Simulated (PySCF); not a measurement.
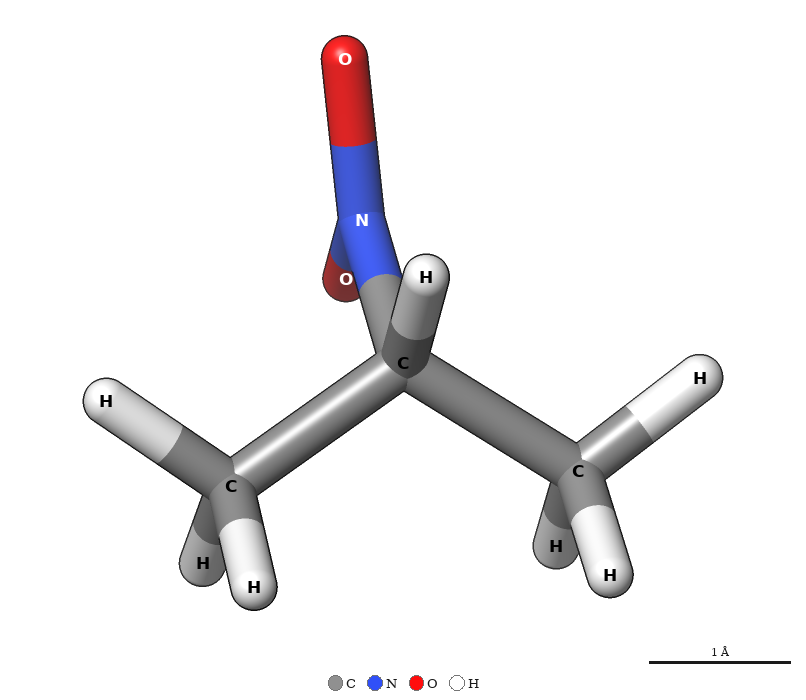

Every bond is drawn as one stick, whatever its order.

The geometry was computed by an optimisation with PBE0-D3(BJ)/def2-SVP. No frequency run is at hand to confirm it as a minimum.

Q: Give the formula.

A: C3H7NO2, 13 atoms: 3 carbon, 7 hydrogen, 1 nitrogen and 2 oxygen.

Q: How many bonds of each kind are drawn?

A: 7 C–H, 2 C–C, 2 N–O, 1 C–N.

Q: Write the SMILES.

A: CC(C)[N+](=O)[O-]

Q: Describe its rings.

A: It has no ring.

The PBE0-D3(BJ)/def2-SVP geometry optimisation behind this (13 atoms in its input) took 49 s (wall time) on one thread of Arm Neoverse V1, with a peak memory of 0.5 GiB. The host was shared with other jobs.
